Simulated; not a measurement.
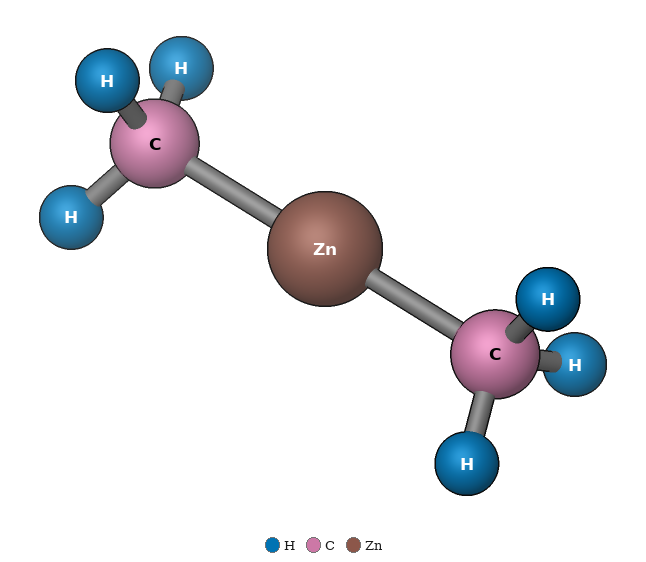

The geometry was computed by an optimisation with PBE0-D4/def2-TZVP. Properties computed with RHF-CCSD(T), frozen core with 3s3p of Cu, Zn/def2-QZVPP.

Computed properties:

The species is C2H6Zn.
- T1 diagnostic: 0.014

Run time: the run behind this (9 atoms in its input) took 26 s on one NVIDIA H100 GPU, with 4 threads of AMD EPYC 7R13. The host and GPU were shared with other jobs. The program was a development build.
